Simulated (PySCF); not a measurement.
# Si₂P₄H₈: NMR shielding calculation

The run: NMR shielding calculation of Si₂P₄H₈, SMILES [SiH3]P1PPP1[SiH3]. Method and program: GIAO PBE0/pcSseg-1 NMR shielding, non-relativistic, gas phase (PySCF 2.14.0).

The geometry comes from this level: GFN2-xTB, coordinate held. Figures and captions count atoms from 1; the log counts them from 0 in places.

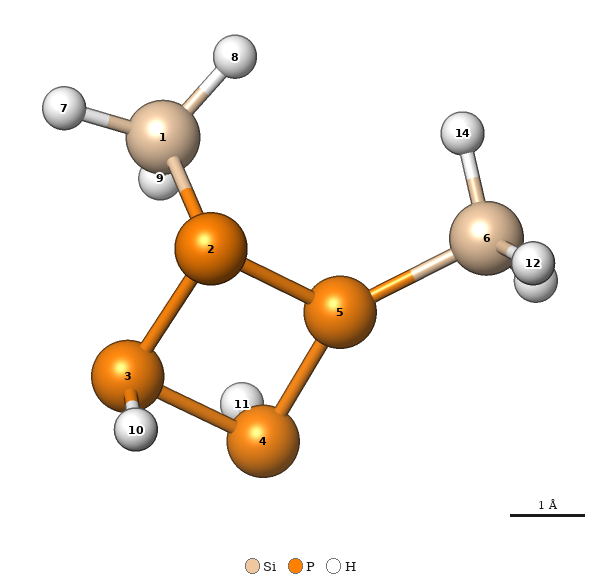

Figure 1. The structure as given in the input (ball-and-stick view, seen on its broad side; atoms are numbered from 1 in the order of the input).

### Input
```
{"job": {"kind": "nmr", "xc": "PBE0", "basis": "pcSseg-1", "every": 1, "pop": false}, "charge": 0, "multiplicity": 1}
Si    -1.953153     0.455301    -1.205571
P     -0.900958     0.976404     0.724118
P     -1.689771    -0.683137     1.952666
P      0.232328    -1.767814     1.819086
P      0.929887    -0.152790     0.561774
Si     2.661832     0.586976    -0.625365
H     -3.315616     0.950658    -1.009870
H     -1.225378     1.163136    -2.264603
H     -1.958918    -0.990532    -1.475993
H     -1.353491    -0.052317     3.166552
H     -0.236832    -2.598322     0.772297
H      3.431585     1.514742     0.206716
H      3.361089    -0.657213    -0.922933
H      2.039490     1.243384    -1.775089
```

The first line tells a small driver script what to run in PySCF; the rest is the geometry in Å.

Machine: 1 CPU thread, shared host.

Launched with:
```bash
OMP_NUM_THREADS=1 python <driver script> task.json out
```

### Log
```
coarse grid: 14704 points
cycle   1  E = -1948.2955644590  dE =  4.432e-01  |g| = 2.052e-01  |ddm| = 3.835e+00
cycle   2  E = -1948.2991767733  dE = -3.612e-03  |g| = 1.499e-01  |ddm| = 5.241e-01
cycle   3  E = -1948.3045578856  dE = -5.381e-03  |g| = 6.158e-02  |ddm| = 3.238e-01
cycle   4  E = -1948.3057327957  dE = -1.175e-03  |g| = 1.188e-02  |ddm| = 1.205e-01
cycle   5  E = -1948.3057768884  dE = -4.409e-05  |g| = 3.429e-03  |ddm| = 2.553e-02
cycle   6  E = -1948.3057803798  dE = -3.491e-06  |g| = 1.216e-03  |ddm| = 7.680e-03
final grid: 114536 points
cycle   7  E = -1948.3396232139  dE = -1.906e-05  |g| = 2.376e-03  |ddm| = 2.967e-02
cycle   8  E = -1948.3396230152  dE =  1.988e-07  |g| = 2.309e-03  |ddm| = 7.645e-03
cycle   9  E = -1948.3396245164  dE = -1.501e-06  |g| = 5.238e-04  |ddm| = 4.371e-03
cycle  10  E = -1948.3396246053  dE = -8.897e-08  |g| = 9.938e-05  |ddm| = 1.061e-03
cycle  11  E = -1948.3396246081  dE = -2.791e-09  |g| = 4.202e-05  |ddm| = 2.397e-04
cycle  12  E = -1948.3396246087  dE = -6.048e-10  |g| = 5.163e-06  |ddm| = 7.325e-05
```

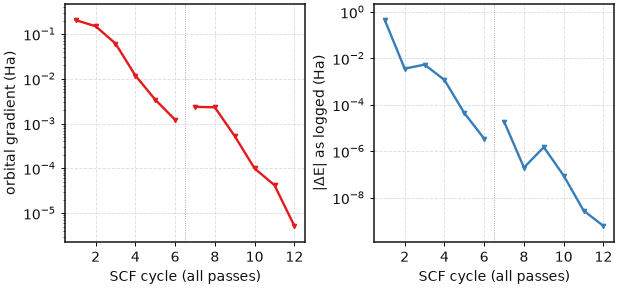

Figure 2. Convergence of the self-consistent field: orbital gradient and size of the energy change against the SCF cycle. The dotted line marks the change from a coarse to the final integration grid. The first 6 cycles use a coarse grid, the final grid takes over at cycle 7, and the field converges after 12 cycles in all.

```
converged SCF energy = -1948.3396246087

GIAO shielding tensors (ppm)
atom      isotropic    diamagn.    paramagn.     s11        s22        s33       span
  0 Si     428.984     880.372    -451.388    397.360    428.667    460.926     63.566
  1 P      373.860     968.235    -594.375     76.711    394.377    650.493    573.783
  2 P      492.355     967.086    -474.731    456.979    485.022    535.064     78.085
  3 P      337.782     965.555    -627.774     32.308    422.556    558.482    526.173
  4 P      630.424     973.141    -342.717    391.241    488.470   1011.561    620.320
  5 Si     418.046     879.452    -461.407    377.624    422.832    453.681     76.057
  6 H       27.417      29.617      -2.201     23.630     24.795     33.825     10.195
  7 H       27.572      29.972      -2.400     24.115     26.046     32.555      8.440
  8 H       26.844      29.494      -2.650     23.973     25.658     30.900      6.926
  9 H       26.288      30.859      -4.571     23.440     24.709     30.716      7.276
 10 H       23.558      29.198      -5.640     19.984     22.411     28.279      8.295
 11 H       26.592      27.947      -1.355     21.057     25.642     33.077     12.019
 12 H       27.093      28.345      -1.252     23.095     25.852     32.332      9.236
 13 H       27.238      29.051      -1.813     22.370     27.505     31.839      9.468
```

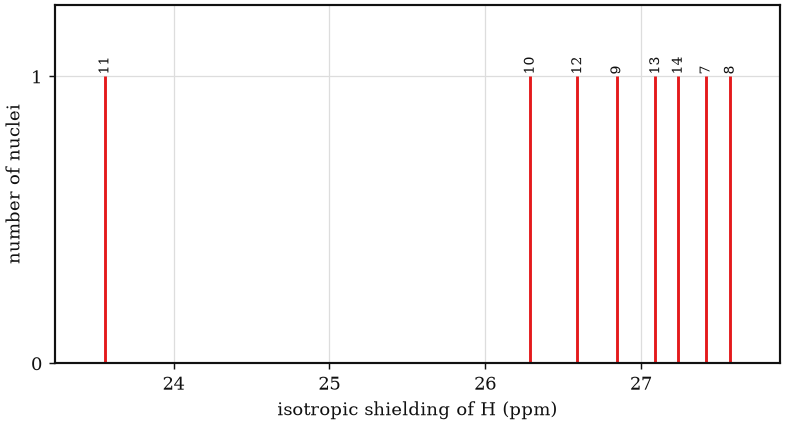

Figure 3. Isotropic shieldings of the hydrogen nuclei in this fixed geometry, labelled by atom number; shielding grows to the right, so chemical shift grows to the left. The least shielded is H11 (23.6 ppm), the most shielded H8 (27.6 ppm).

### Key numbers

- outcome: converged
- total energy: −1948.339625 hartree
- HOMO: −5.49 eV
- LUMO: −1.89 eV
- dipole moment: 1.83 D
- isotropic shielding, Si: 418.0 to 429.0 ppm
- isotropic shielding, P: 337.8 to 630.4 ppm
- isotropic shielding, H: 23.6 to 27.6 ppm
- wall time: 19 s
- peak memory: 0.79 GiB

Hardware used: one thread of Intel Xeon Platinum 8581C. The machine was shared with other jobs.
